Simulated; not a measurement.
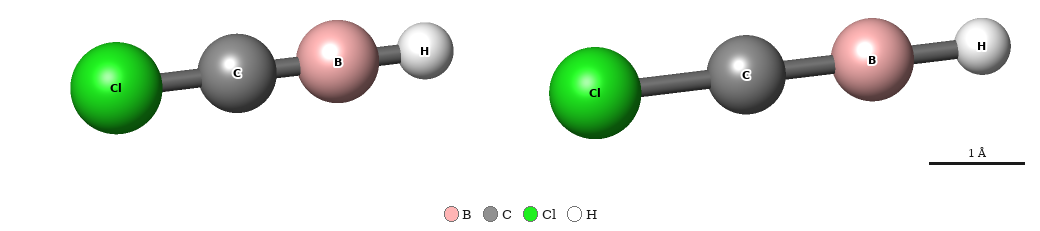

Two geometries of CHBCl (multiplicity 2), drawn at one scale. One is the start of a relaxation, the other its converged end. Style: ball-and-stick. Shown from a free direction.

Theory: UKS PBE-D4/def2-SVP. Set-up: force threshold 0.03 eV/Å; at most 250 steps.

Which geometry has the lower energy?

Answer. The right one is the relaxed one. It is one of the separated reactants of a reaction. The largest move after the best rigid fit is that of the Cl atom, 0.45 Å. By element the largest moves are Cl 0.45 Å, H 0.40 Å, B 0.16 Å, C 0.12 Å. Among the contacts that change: B–Cl 2.398 → 3.004 Å, C–Cl 1.308 → 1.636 Å, B–C 1.090 → 1.368 Å, B–H 0.949 → 1.192 Å. Over 5 accepted moves (6 points after the start) the energy falls by 8.377 eV. The largest force component goes from 24 to 0.013 eV/Å. The line search rejected the trial step at point 3 of the run.

A run of the calculation behind this (4 atoms in its input) took 59 s on 2 threads of Intel Xeon Platinum 8488C. Launch command: `dft run in.yaml --threads 2 --pin off --events-out ev --progress --plain --max-ram 4352MiB`. The host was shared with other jobs. The program was a development build.
